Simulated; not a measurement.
# CH2AlPTe (SMILES [CH2]1[Al-2]=[Te+2]=P1): what the fields show

The calculation's input:

```
crystal:
  periodic: [false, false, false]
  atoms:
    - {symbol: C, position_ang: [-1.498972, 0.961902, -0.163921]}
    - {symbol: Al, position_ang: [-1.666638, 1.557100, 1.940318]}
    - {symbol: P, position_ang: [-0.474221, -0.405436, 0.253972]}
    - {symbol: Te, position_ang: [0.883961, 0.700592, 1.953430]}
    - {symbol: H, position_ang: [-1.065221, 1.951533, -0.379887]}
    - {symbol: H, position_ang: [-2.373380, 0.741805, -0.794923]}
basis:
  gaussian: {orbitals: def2-TZVPD}
output: {forces: true, orbitals: {seedname: orbitals}}
magnetization: {spin_polarized: false}
hamiltonian: {xc: {name: PBE0}}
```

Launched as:

```sh
dft run input.yaml --threads 1 --pin off --max-ram 2610MiB --events-out events.jsonl --progress --plain --runs-dir runs
```

Geometry: r2SCAN-D4/def2-SVP; core potentials replace the inner electrons of Te.

These are results of isolated molecule in a Gaussian basis; Kohn-Sham density functional theory, functional PBE0, not measurements.

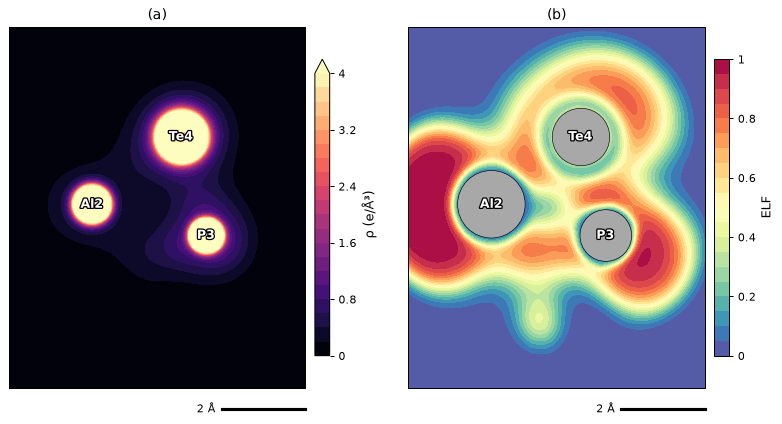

Figure 1. (a) electron density; (b) electron localisation function on the plane of atoms Al2, Te4 and P3. Grey discs cover the atomic cores in the ELF map.

Question: Interpret the plot.

Answer: Atoms in the plane: Al, P and Te.
Te–P (2.44 Å): ρ is about 0.62 e/Å³ halfway; the ELF peaks at about 0.80 between the atoms; a covalent bond.
Al–Te (2.69 Å): ρ at the midpoint is about 0.39 e/Å³, with its minimum of 0.29 e/Å³ about 0.9 Å from Al; the ELF peaks at about 0.75 in the valence shell of Te, 1.4 Å from its nucleus, and is about 0.75 at the midpoint.
The ELF also peaks beside P3 and Te4, away from the bonds: lone-pair regions.

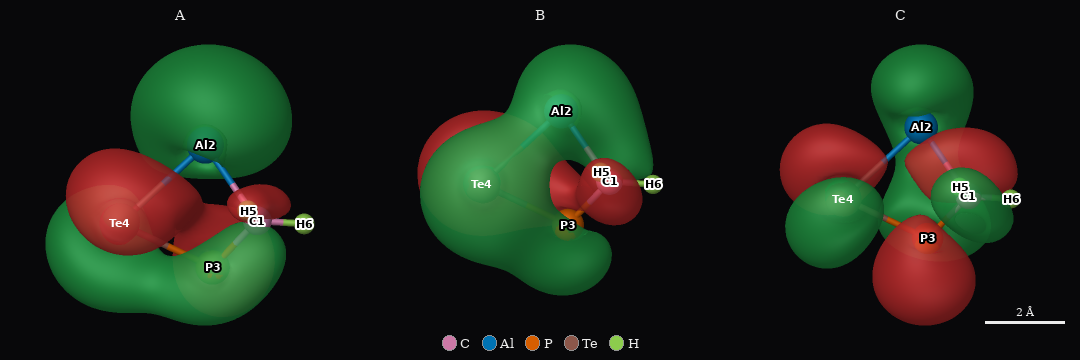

Figure 2. Three frontier orbitals at ±0.06 Å⁻³ᐟ² (green and red are the two phases), in no order.

Question: Order the three orbitals by energy and name them.

Answer: B is the HOMO−1 (−6.92 eV). By Hirshfeld shares it lies mainly on Te4 (about 55 %), Al2 (about 20 %), P3 (about 15 %) and C1 (about 5 %). A is the HOMO (−5.72 eV). Its weight (Hirshfeld) is mainly on Al2 (about 45 %), Te4 (about 30 %) and P3 (about 20 %). C is the LUMO (−3.03 eV). By Hirshfeld shares it lies mainly on P3 (about 40 %), Te4 (about 20 %), Al2 (about 20 %) and C1 (about 15 %).

Question: What is the HOMO–LUMO gap?

Answer: 2.69 eV between the orbital energies.

Cost: the run behind this (6 atoms in its input) took 29 s of wall time on one thread of Intel Xeon at 2.5 GHz (Skylake/Cascade Lake). The host was shared, so the time is rough. The program was a development build.
